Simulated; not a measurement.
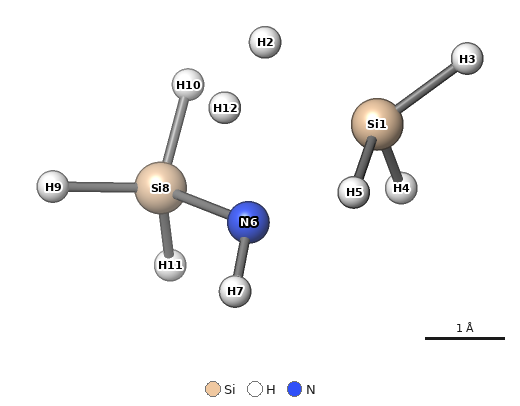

Figure 1. The structure as given in the input (ball-and-stick view, seen at a tilt; atoms are numbered from 1 in the order of the input).

Si$_{2}$NH$_{9}$: geometry relaxation (part 1 of 2)

Si$_{2}$NH$_{9}$, computed with RKS B3LYP-D4/6-31G*.

The input holds or restrains some coordinates. It belongs to a series of runs on one base structure; here: pulled along the bonds that form and break, towards end B. Figures and captions count atoms from 1; the log counts them from 0 in places.

**Output**
```
The last accepted step is kept in [file] (removed where the run ends without a failure and the disk answers)
Engine: dft, x86_64-unknown-linux-gnu
Functional definition: B3LYP
  parameter a0 = 0.2
  parameter ax = 0.72
  parameter ac = 0.81
  exchange = (1 - a0 - ax)*slater_x + ax*b88_x + a0*exact_x
  correlation = (1 - ac)*vwn_rpa_c + ac*lyp_c
815 factors; integrals over basis functions are off by at most 7.4e-4 eV
mean field evaluation 1: about -17379.4136 eV, gradient 5.9e1 eV
mean field evaluation 2: about -17332.3321 eV, gradient 1.3e2 eV
mean field evaluation 4: about -17386.8355 eV, gradient 5.4e0 eV
mean field evaluation 8: about -17386.9582 eV, gradient 9.7e-2 eV
mean field evaluation 16: about -17386.9582 eV, gradient 8.1e-6 eV
mean field -17386.95820207 eV, -638.9589286225 hartree, gradient 8.1e-6 eV, S^2 0.000000; 0 other end points of the search recorded, 0 dependent functions left out
the calculation of the forces begins
reference -17386.95846497 eV, -638.9589382841 hartree; 22, 22 occupied and 49, 49 virtual orbitals, 815 factors
relax step   1: F+E_penalty+E_count = -17387.35787381 eV  Δ(F+E_penalty+E_count) = +0.000e0 eV  max|allowed force component| = 3.070e0 eV/Å  E_restraint = 22.60499877 eV  max|allowed force component, restraints' pulls added| = 2.579e1 eV/Å  Δτ_max = 0.0000 Å  (26 SCF iters, accepted)
  distance Si 0 - N 5 = 2.1200 Å
  distance H 11 - H 1 = 0.9938 Å
  distance Si 0 - H 1 = 1.8100 Å
  distance H 11 - N 5 = 1.4964 Å
these checks for a lower state are left out or cut short: starts, cluster_reference, orbital_swaps, neighbouring_geometries, increment
815 factors; integrals over basis functions are off by at most 7.1e-4 eV
mean field -17387.14986946 eV, -638.9659722692 hartree, gradient 1.5e-5 eV, S^2 0.000000; 0 other end points of the search recorded, 0 dependent functions left out
[... from here on the field's lines of each further geometry are left out, up to the last ...]
relax step   2: F+E_penalty+E_count = -17387.54092643 eV  Δ(F+E_penalty+E_count) = -1.831e-1 eV  max|allowed force component| = 3.032e0 eV/Å  E_restraint = 8.89724323 eV  max|allowed force component, restraints' pulls added| = 1.597e1 eV/Å  Δτ_max = 0.1948 Å  (34 SCF iters, accepted)
relax step   3: F+E_penalty+E_count = -17388.22092076 eV  Δ(F+E_penalty+E_count) = -6.800e-1 eV  max|allowed force component| = 3.083e0 eV/Å  E_restraint = 2.05466866 eV  max|allowed force component, restraints' pulls added| = 8.085e0 eV/Å  Δτ_max = 0.1947 Å  (33 SCF iters, accepted)
relax step   4: F+E_penalty+E_count = -17389.77290262 eV  Δ(F+E_penalty+E_count) = -1.552e0 eV  max|allowed force component| = 2.910e0 eV/Å  E_restraint = 0.03770956 eV  max|allowed force component, restraints' pulls added| = 2.290e0 eV/Å  Δτ_max = 0.1962 Å  (26 SCF iters, accepted)
relax step   5: F+E_penalty+E_count = -17390.83720321 eV  Δ(F+E_penalty+E_count) = -1.064e0 eV  max|allowed force component| = 2.177e0 eV/Å  E_restraint = 0.03957637 eV  max|allowed force component, restraints' pulls added| = 2.154e0 eV/Å  Δτ_max = 0.1948 Å  (27 SCF iters, accepted)
relax step   6: F+E_penalty+E_count = -17391.54104377 eV  Δ(F+E_penalty+E_count) = -7.038e-1 eV  max|allowed force component| = 1.909e0 eV/Å  E_restraint = 0.07538466 eV  max|allowed force component, restraints' pulls added| = 1.885e0 eV/Å  Δτ_max = 0.1999 Å  (26 SCF iters, accepted)
relax step   7: F+E_penalty+E_count = -17391.99018445 eV  Δ(F+E_penalty+E_count) = -4.491e-1 eV  max|allowed force component| = 1.188e0 eV/Å  E_restraint = 0.08477803 eV  max|allowed force component, restraints' pulls added| = 1.134e0 eV/Å  Δτ_max = 0.1994 Å  (23 SCF iters, accepted)
relax step   8: F+E_penalty+E_count = -17392.18462058 eV  Δ(F+E_penalty+E_count) = -1.944e-1 eV  max|allowed force component| = 1.211e0 eV/Å  E_restraint = 0.06732119 eV  max|allowed force component, restraints' pulls added| = 6.286e-1 eV/Å  Δτ_max = 0.1998 Å  (26 SCF iters, accepted)
relax step   9: F+E_penalty+E_count = -17392.24055413 eV  Δ(F+E_penalty+E_count) = -5.593e-2 eV  max|allowed force component| = 1.135e0 eV/Å  E_restraint = 0.09784132 eV  max|allowed force component, restraints' pulls added| = 8.264e-1 eV/Å  Δτ_max = 0.1996 Å  (23 SCF iters, accepted)
relax step  10: F+E_penalty+E_count = -17392.27158157 eV  Δ(F+E_penalty+E_count) = -3.103e-2 eV  max|allowed force component| = 1.472e0 eV/Å  E_restraint = 0.06767576 eV  max|allowed force component, restraints' pulls added| = 2.734e-1 eV/Å  Δτ_max = 0.1999 Å  (22 SCF iters, accepted)
relax step  11: F+E_penalty+E_count = -17392.31126979 eV  Δ(F+E_penalty+E_count) = -3.969e-2 eV  max|allowed force component| = 1.564e0 eV/Å  E_restraint = 0.06284624 eV  max|allowed force component, restraints' pulls added| = 2.134e-1 eV/Å  Δτ_max = 0.1998 Å  (22 SCF iters, accepted)
relax step  12: F+E_penalty+E_count = -17392.35377634 eV  Δ(F+E_penalty+E_count) = -4.251e-2 eV  max|allowed force component| = 9.339e-1 eV/Å  E_restraint = 0.08625164 eV  max|allowed force component, restraints' pulls added| = 1.148e0 eV/Å  Δτ_max = 0.1975 Å  (23 SCF iters, accepted)
relax step  13: F+E_penalty+E_count = -17392.37078560 eV  Δ(F+E_penalty+E_count) = -1.701e-2 eV  max|allowed force component| = 1.318e0 eV/Å  E_restraint = 0.06565778 eV  max|allowed force component, restraints' pulls added| = 4.165e-1 eV/Å  Δτ_max = 0.2000 Å  (23 SCF iters, accepted)
the calculation of the forces begins
reference -17391.99126173 eV, -639.1438901533 hartree; 22, 22 occupied and 49, 49 virtual orbitals, 816 factors
relax step  14: F+E_penalty+E_count = -17392.37232414 eV  Δ(F+E_penalty+E_count) = -1.539e-3 eV  max|allowed force component| = 1.559e0 eV/Å  E_restraint = 0.05208886 eV  max|allowed force component, restraints' pulls added| = 1.334e-1 eV/Å  Δτ_max = 0.1315 Å  (22 SCF iters, accepted)
  distance Si 0 - N 5 = 1.7889 Å
  distance H 11 - H 1 = 0.7072 Å
  distance Si 0 - H 1 = 2.6732 Å
  distance H 11 - N 5 = 2.2702 Å
816 factors; integrals over basis functions are off by at most 8.8e-4 eV
mean field evaluation 96: about -17391.9770 eV, gradient 7.3e-2 eV
```

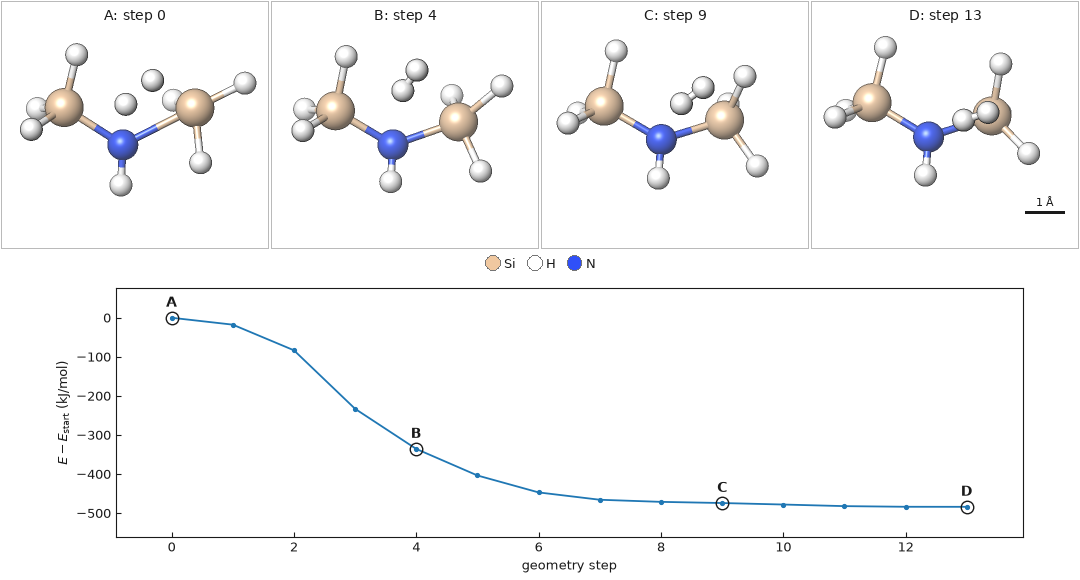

Figure 2. Frames of the restrained relaxation (ball-and-stick view, seen at a tilt) above the curves, on which the letters mark them (the first geometry is step 0 here and step 1 in the log).

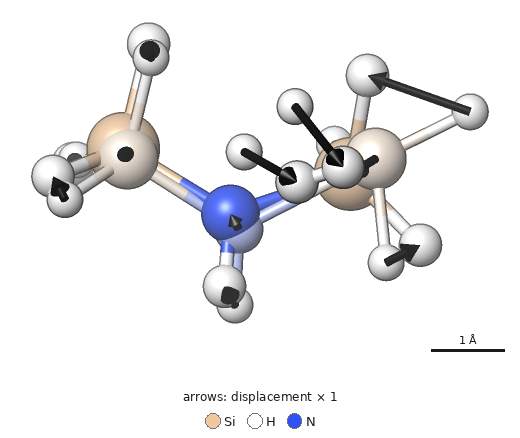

Figure 3. Start (faint) and end (solid) with the displacements as black arrows, at true length (ball-and-stick view, seen at a tilt). The two geometries are laid on each other by the best rigid fit. The atom that moves furthest after the best rigid fit is H3 (1.50 Å). By element the largest moves are H 1.50 Å, Si 0.62 Å, N 0.24 Å. Among the contacts that change: Si1–N6 2.120 → 1.789 Å, H2–H12 0.994 → 0.707 Å, N6–Si8 1.820 → 1.739 Å, N6–H7 1.060 → 1.017 Å. New bonds form: H2–H12 (0.99 → 0.71 Å). Among the angles that change: H3–Si1–N6 178.9° → 110.0°, H4–Si1–N6 70.0° → 111.8°, H5–Si1–N6 70.0° → 108.1°. The energy falls by 483.8 kJ/mol in 13 geometry steps. Largest force component: 3.1 eV/Å at the start, 1.6 eV/Å at the end. (Atoms are counted from 1 in the order of the input.)

```
mean field -17391.99099614 eV, -639.1438803934 hartree, gradient 8.4e-5 eV, S^2 0.000000; 1 other end points of the search recorded, 0 dependent functions left out
the calculation of the forces begins
reference -17391.99126173 eV, -639.1438901533 hartree; 22, 22 occupied and 49, 49 virtual orbitals, 816 factors
Total energy: -17392.37258972 eV, -639.1579036988 hartree
Atom 0 at    -0.514899     0.259690    -0.197103 Å, force    -0.916123     0.137139     0.294621 eV/Å
Atom 1 at     0.357167    -1.275690     1.809934 Å, force     1.559499    -0.598301    -0.020532 eV/Å
Atom 2 at     0.619765     0.854045     0.549488 Å, force    -0.010752     0.000948    -0.001996 eV/Å
Atom 3 at    -0.805719     1.153669    -1.352334 Å, force     0.017467    -0.004827    -0.036683 eV/Å
Atom 4 at    -0.167007    -1.083949    -0.721066 Å, force     0.014269     0.002206    -0.006556 eV/Å
Atom 5 at    -1.932208     0.084774     0.880267 Å, force     0.568881     0.146662    -0.641523 eV/Å
Atom 6 at    -2.499822    -0.741221     0.705537 Å, force     0.039876     0.102043     0.003124 eV/Å
Atom 7 at    -2.589711     1.289403     1.947490 Å, force     0.020351    -0.012847    -0.013182 eV/Å
Atom 8 at    -3.170267     0.636002     3.152852 Å, force    -0.008320     0.005494    -0.000300 eV/Å
Atom 9 at    -1.466034     2.180946     2.340128 Å, force    -0.015177    -0.001248    -0.003516 eV/Å
Atom 10 at    -3.657776     2.139395     1.345809 Å, force    -0.014399     0.002407     0.000547 eV/Å
Atom 11 at    -0.313290    -1.096962     1.946397 Å, force    -1.255573     0.220325     0.425995 eV/Å
Dipole moment:    -0.093170    -0.155626    -0.066053 e Å
```

**Trajectory as extended XYZ (Å, eV, eV/Å), 14 frames, from step=1 to step=14**
```
12
Properties=species:S:1:pos:R:3:forces:R:3 step=1 energy=-17387.35787
Si    0.0000    0.0000    0.0000   -2.4164   0.1412  -0.0971
H     0.0000    0.0000    1.8100    0.9354  -0.0068  -0.8981
H     1.3768    0.0000   -0.4862    1.0395   0.0587   0.6320
H    -0.6877    1.1914   -0.4862    1.2215   0.9104  -0.8028
H    -0.6877   -1.1914   -0.4862    1.0236  -0.9742  -0.5578
N    -2.0118    0.0000    0.6685   -0.8951   1.4454   3.0699
H    -2.7319   -0.6071    0.1822    0.9634   0.3774   1.4267
Si   -2.5026    1.0424    2.0773   -1.8506  -0.5097  -2.0668
H    -3.1705    0.2206    3.0824   -0.2660  -0.1087   0.6171
H    -1.3164    1.6591    2.6639    0.4414   0.1653   0.1431
H    -3.4153    2.0851    1.6175   -0.3799   0.6082   0.1329
H    -0.9927    0.0000    1.7642    0.1831  -2.1071  -1.5990
12
Properties=species:S:1:pos:R:3:forces:R:3 step=2 energy=-17387.54093
Si   -0.0907    0.0019   -0.1457   -2.6647  -0.0085   0.1549
H    -0.0303   -0.0004    1.9984    0.6391  -0.1688   0.0472
H     1.3774    0.0008   -0.4770    0.1710  -0.0575   1.2830
H    -0.6838    1.2226   -0.5101    0.7817   1.8387  -1.3988
H    -0.6865   -1.2224   -0.5060    0.5582  -1.7910  -1.3326
N    -2.0348    0.0363    0.5747   -0.0107   1.3261   3.0317
H    -2.7346   -0.6149    0.1884    0.4602   0.1312   0.3973
Si   -2.5141    1.0300    2.0470   -0.7504  -0.8825  -2.2674
H    -3.1725    0.2204    3.0866   -0.1832  -0.1001   0.3779
H    -1.3173    1.6574    2.6611   -0.0817   0.1490  -0.0250
H    -3.4210    2.0935    1.6192   -0.3943   0.5295   0.1316
H    -0.8316   -0.0252    1.8708    1.4747  -0.9662  -0.3998
12
Properties=species:S:1:pos:R:3:forces:R:3 step=3 energy=-17388.22092
Si   -0.2133    0.0035   -0.2622   -1.3961   0.0675   0.6934
H    -0.0134   -0.0102    2.1478    3.0833  -0.1678   1.0464
H     1.3592   -0.0018   -0.4416   -0.9502  -0.1842   1.1959
H    -0.6786    1.2676   -0.5436    0.5771   2.5554  -1.6295
H    -0.6853   -1.2650   -0.5402    0.1206  -2.3330  -1.7648
N    -2.0466    0.0682    0.4911    0.5192   1.5417   2.6372
H    -2.7313   -0.6161    0.1819    0.2643  -0.4885   0.2317
Si   -2.5180    1.0135    2.0090   -0.2216  -0.5241  -1.7832
H    -3.1737    0.2197    3.0878   -0.0018  -0.1154  -0.0179
H    -1.3258    1.6603    2.6579   -0.4045   0.0464  -0.2703
H    -3.4274    2.1000    1.6209   -0.3432   0.3027   0.0468
H    -0.6855   -0.0394    1.9986   -1.2470  -0.7007  -0.3858
12
Properties=species:S:1:pos:R:3:forces:R:3 step=4 energy=-17389.77290
Si   -0.3659    0.0181   -0.3052   -0.7519   0.2728   0.4402
H     0.0978   -0.0428    2.3061    2.9102  -0.0708   0.9981
H     1.2528   -0.0224   -0.3551   -1.3699  -0.1300   1.0776
H    -0.6231    1.3814   -0.6562    0.6755   1.0935  -1.3561
H    -0.6762   -1.3381   -0.6718    0.0811  -0.8208  -1.3792
N    -2.0494    0.1238    0.4706    0.0249  -0.0956   1.7375
H    -2.6948   -0.6494    0.2235    0.7836   0.2508   0.4388
Si   -2.5389    1.0198    1.9623    0.0891   0.0065  -0.7320
H    -3.1676    0.2124    3.0648    0.0443  -0.1068  -0.3445
H    -1.3597    1.6692    2.6313   -0.3322   0.0147  -0.3449
H    -3.4567    2.1168    1.6146   -0.3356   0.1550  -0.0385
H    -0.5583   -0.0887    2.1225   -1.8189  -0.5693  -0.4969
12
Properties=species:S:1:pos:R:3:forces:R:3 step=5 energy=-17390.83720
Si   -0.4485    0.0404   -0.2886   -0.5458   0.2135  -0.3583
H     0.1890   -0.0709    2.3257    2.0145   0.0451   0.6808
H     1.1250   -0.0364   -0.2087   -1.0888  -0.0558   1.0951
H    -0.5439    1.4306   -0.8014    0.2256  -0.1102  -0.7916
H    -0.6625   -1.3368   -0.8168   -0.0757   0.2626  -0.8452
N    -2.0565    0.1065    0.5530    2.1770   1.5770   1.1742
H    -2.6380   -0.6382    0.3108   -0.9973  -1.7342  -0.3572
Si   -2.5644    1.0442    1.9451    0.0282   0.1162   0.1485
H    -3.1705    0.2018    3.0288   -0.0549  -0.0044  -0.2532
H    -1.3845    1.6848    2.5962   -0.1569   0.0959  -0.2371
H    -3.5006    2.1316    1.6027   -0.2633   0.0958  -0.0870
H    -0.4844   -0.1576    2.1605   -1.2626  -0.5015  -0.1691
```

The B3LYP-D4/6-31G* relaxation behind this (12 atoms in its input) took 28 s on one thread of Intel Xeon 6975P-C (Granite Rapids), with a peak memory of 0.16 GiB. Launch command: `dft run input.yaml --threads 1 --pin off --max-ram 2048MiB --backend cpu --events-out ev --progress --plain --runs-dir out`. The host was shared with other jobs. The program was a development build.
